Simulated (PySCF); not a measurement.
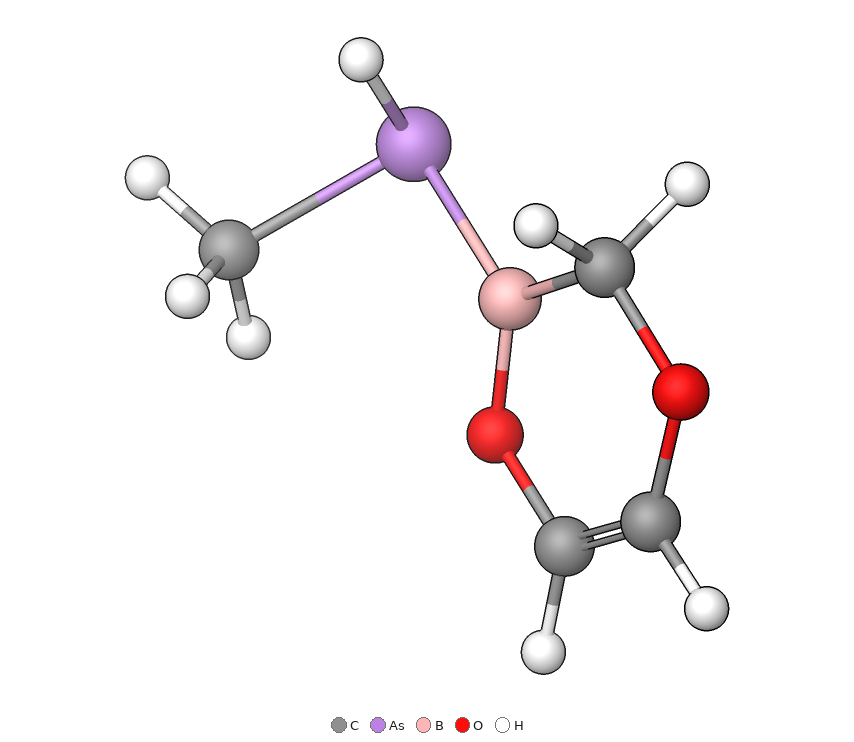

Computed geometry: GFN2-xTB optimisation. No frequency run is at hand to confirm it as a minimum. Level of theory: CAM-B3LYP/def2-SVPD, gas phase (PySCF 2.14.0). Excitations: vertical, linear response.

What does the calculation give?

The species is C4H8AsBO2 (`C[AsH]B1COC=CO1`).
- dipole moment: 1.07 D
- HOMO energy (Kohn–Sham orbital): −7.72 eV
- LUMO energy (Kohn–Sham orbital): 0.34 eV
- HOMO–LUMO gap: 8.06 eV
- mean static polarisability: 98.1 bohr³
- lowest vertical singlet excitation: 4.89 eV
- its oscillator strength: 0.085

The geometry is semi-empirical. Around As, B such bond lengths and angles can be off by a tenth of an ångström or more and by several degrees, and values that hang on the shape move with them.

Run time: the TDDFT CAM-B3LYP/def2-SVPD run behind this (16 atoms in its input) took 2.1 min of wall time on one thread of Arm Neoverse N1, with a peak memory of 1.2 GiB. The host was shared, so the time is rough.
